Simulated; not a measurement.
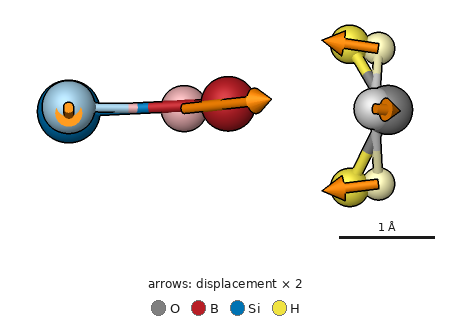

This is a relaxation of BSiH2O (charge −1). The starting structure is drawn faded, the final one solid; orange arrows show the displacements, magnified 2 times. The two geometries are superimposed by the best rigid fit.

Style: ball-and-stick. Shown at a tilt.

It is one of the separated reactants of a reaction.

Theory: RKS PBE-D4/def2-SVPD. Settings: force threshold 0.03 eV/Å; at most 250 steps.

Question: What happened in the run?

Answer: After 7 geometry steps the energy has fallen by 10.444 eV. Largest force component: 46 eV/Å at the start, 0.023 eV/Å at the end. The largest move after the best rigid fit is that of the B atom, 0.63 Å. Largest moves by element: B 0.63 Å, Si 0.39 Å, H 0.31 Å, O 0.17 Å. Among the contacts that change: B–Si 1.223 → 1.812 Å, B–O 2.007 → 1.767 Å, H–O 0.970 → 1.008 Å. Bond angles that change, for instance: H–O–H 95.4° → 97.7°.

Timing: the run behind this (5 atoms in its input) took 8 s of wall time on 2 threads of Arm Neoverse V2. Command: `dft run in.yaml --threads 2 --pin off --events-out ev --progress --plain --max-ram 4352MiB`. The host was shared, so the time is rough. The program was a development build.
